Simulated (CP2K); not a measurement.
# SiH2Cl2O (SMILES O[SiH](Cl)Cl): PM3

Aim: the energy change on altering one bond length of SiH2Cl2O at PM3, from 2 runs. 

The calculation is run with CP2K 2026.2.

4 further runs of the same task are left out: 1 that didn't finish, 3 set aside as unsound or not needed.

## (1) The system as given

The species is SiH2Cl2O (6 atoms), meant as a singlet with charge 0. As SMILES, `O[SiH](Cl)Cl`. The shape is that of a GFN2-xTB optimisation. This is one conformer, not always the lowest.

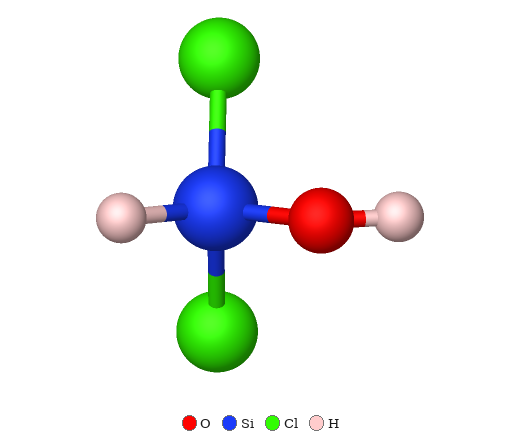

Viewed from a chosen angle; oxygen red, silicon blue, chlorine green, hydrogen pink.

## (2) A single-point energy at PM3

Contents of mol.inp:

```
&GLOBAL
  PROJECT mol
  RUN_TYPE ENERGY
  PRINT_LEVEL MEDIUM
&END

&FORCE_EVAL
  METHOD QS
  &DFT
    &QS
      METHOD PM3
      EPS_DEFAULT 1.0E-10
      &SE
        &COULOMB
          CUTOFF [angstrom] 50
          RC_RANGE [angstrom] 0
        &END
        &EXCHANGE
          CUTOFF [angstrom] 50
          RC_RANGE [angstrom] 0
        &END
      &END
    &END
    &POISSON
      PERIODIC NONE
      POISSON_SOLVER ANALYTIC
    &END
    &SCF
      SCF_GUESS ATOMIC
      EPS_SCF 1.0E-06
      MAX_SCF 150
      ADDED_MOS 4
      &DIAGONALIZATION
        ALGORITHM STANDARD
      &END
      &MIXING
        METHOD DIRECT_P_MIXING
        ALPHA 0.4
      &END
    &END
    &PRINT
      &MOMENTS
        PERIODIC F
        REFERENCE COM
        MAX_MOMENT 1
      &END
      &MO ON
        ENERGIES T
        OCCUPATION_NUMBERS T
        NDIGITS 6
        &EACH
          QS_SCF 0
        &END
        ADD_LAST NUMERIC
      &END
      &HIRSHFELD OFF
      &END
    &END
  &END
  &SUBSYS
    &CELL
      ABC 18.8 19.3 18.7
      PERIODIC NONE
    &END
    &COORD
      O      0.388460     1.148260    -0.432160
      Si     0.059300    -0.247700     0.307670
      Cl     0.572150    -1.809350    -0.856520
      Cl    -1.903700    -0.379900     0.741640
      H      0.006610     1.447540    -1.254910
      H      0.877180    -0.158850     1.494270
    &END
    &TOPOLOGY
      &CENTER_COORDINATES
      &END
    &END
  &END
&END
```

On the command line:

```sh
$ OMP_NUM_THREADS=1 cp2k.psmp -i mol.inp -o mol.out
```

The log of the run:

```text
CP2K| version string:                                       CP2K version 2026.2
[...]
 GLOBAL| Method name                                                        CP2K
[...]
 GLOBAL| Run type                                                         ENERGY
[...]
                             - Atoms:                                          6
[...]
                             - Spherical basis functions:                     18
[...]
 Number of electrons:                                                         26
[...]
     1 P_Mix/Diag. 0.40E+00    0.0     0.67778531       -34.2277346134 -3.42E+01
[...]
    18 DIIS/Diag.  0.21E-06    0.0     0.00000076       -38.0200949007 -1.74E-11
  *** SCF run converged in    18 steps ***
  Core-core repulsion energy [eV]:                           1317.81325717064419
  Core Hamiltonian energy [eV]:                             -1614.94974136207588
  Two-electron integral energy [eV]:                        -1474.88582482800166
  Electronic energy [eV]:                                   -2352.39265377607671
  Total energy [eV]:                                        -1034.57939660543252
  Atomic reference energy [eV]:                              1027.98287919061613
  Heat of formation [kcal/mol]:                              -152.11931742071286
[...]
 SE_DIPOLE| Moment [Debye]         -0.84150530      -1.50080086      -0.01385439
 SE_DIPOLE| Derivative [a.u.]       0.00000000       0.00000000       0.00000000
 ENERGY| Total FORCE_EVAL ( QS ) energy [hartree]            -38.020094900692143
[...]
```

It took 1.3 s on 1 thread of Intel Xeon Platinum 8259CL at 2.50GHz (Skylake/Cascade Lake), shared host; peak memory 0.19 GiB.

## (3) The distorted shape

Contents of qs.inp:

```
&GLOBAL
  PROJECT_NAME qs
  RUN_TYPE ENERGY
  PRINT_LEVEL MEDIUM
&END

&FORCE_EVAL
  METHOD QUICKSTEP
  &DFT
    CHARGE 0
    MULTIPLICITY 1
    &QS
      METHOD PM3
      EPS_DEFAULT 1.0E-10
      &SE
        &COULOMB
          CUTOFF [angstrom] 50
          RC_RANGE [angstrom] 0
        &END
        &EXCHANGE
          CUTOFF [angstrom] 50
          RC_RANGE [angstrom] 0
        &END
      &END
    &END
    &POISSON
      PERIODIC NONE
      POISSON_SOLVER ANALYTIC
    &END
    ! SCF settings
    &SCF
      SCF_GUESS ATOMIC
      EPS_SCF 1.0E-06
      MAX_SCF 150
      ADDED_MOS 4
      &DIAGONALIZATION
        ALGORITHM STANDARD
      &END
      &MIXING
        METHOD DIRECT_P_MIXING
        ALPHA 0.4
      &END
    &END
    ! extra output
    &PRINT
      &MOMENTS
        PERIODIC F
        REFERENCE COM
        MAX_MOMENT 1
      &END
      &MO ON
        ENERGIES T
        OCCUPATION_NUMBERS T
        NDIGITS 6
        &EACH
          QS_SCF 0
        &END
        ADD_LAST NUMERIC
      &END
      &HIRSHFELD OFF
      &END
    &END
  &END
  ! atoms, cell and kinds
  &SUBSYS
    &CELL
      ABC [angstrom] 18.8 19.1 18.7
      PERIODIC NONE
    &END
    &COORD
      O      0.355537     1.008635    -0.358162
      Si     0.059300    -0.247700     0.307670
      Cl     0.572150    -1.809350    -0.856520
      Cl    -1.903700    -0.379900     0.741640
      H     -0.026313     1.307915    -1.180912
      H      0.877180    -0.158850     1.494270
    &END
    &TOPOLOGY
      &CENTER_COORDINATES
      &END
    &END
  &END
&END
```

On the command line:

```sh
$ OMP_NUM_THREADS=1 cp2k.psmp -i qs.inp > qs.out 2>&1
```

The log of the run:

```text
CP2K| version string:                                       CP2K version 2026.2
[...]
 GLOBAL| Method name                                                        CP2K
[...]
 GLOBAL| Run type                                                         ENERGY
[...]
                             - Atoms:                                          6
[...]
                             - Spherical basis functions:                     18
[...]
 Number of electrons:                                                         26
[...]
     1 P_Mix/Diag. 0.40E+00    0.0     0.66949415       -34.1243895504 -3.41E+01
[...]
    18 DIIS/Diag.  0.15E-06    0.0     0.00000047       -37.9882193643 -5.81E-12
  *** SCF run converged in    18 steps ***
  Core-core repulsion energy [eV]:                           1346.76961625664671
  Core Hamiltonian energy [eV]:                             -1618.77488617909489
  Two-electron integral energy [eV]:                        -1523.41349845253831
  Electronic energy [eV]:                                   -2380.48163540536416
  Total energy [eV]:                                        -1033.71201914871745
  Atomic reference energy [eV]:                              1027.98287919061613
  Heat of formation [kcal/mol]:                              -132.11711650705075
[...]
 SE_DIPOLE| Moment [Debye]         -1.08517293      -2.07855084       0.12470413
 SE_DIPOLE| Derivative [a.u.]       0.00000000       0.00000000       0.00000000
 ENERGY| Total FORCE_EVAL ( QS ) energy [hartree]            -37.988219364288426
[...]
```

Wall time 1.1 s (1 thread of Intel Xeon Platinum 8259CL at 2.50GHz (Skylake/Cascade Lake), shared host); peak memory 0.18 GiB.

## (4) Outcome

Level: PM3.

| quantity | value |
| --- | --- |
| first shape: total energy | -38.02009 Eh |
| first shape: dipole moment | 1.72 D |
| first shape: HOMO energy | -10.34 eV |
| first shape: LUMO energy | -0.58 eV |
| first shape: HOMO–LUMO gap | 9.76 eV |
| first shape: heat of formation | -152.1 kcal/mol |
| distorted shape: total energy | -37.98822 Eh |
| distorted shape: dipole moment | 2.35 D |
| distorted shape: HOMO energy | -10.18 eV |
| distorted shape: LUMO energy | -0.42 eV |
| distorted shape: HOMO–LUMO gap | 9.76 eV |
| distorted shape: heat of formation | -132.1 kcal/mol |
| energy change with the O1–Si2 bond shortened from 1.614 to 1.452 Å | 0.867 eV |

With the O1–Si2 bond shortened from 1.614 to 1.452 Å the energy rises by 0.87 eV (83.7 kJ/mol). The first shape isn't relaxed at this level, so the change isn't measured from a minimum.
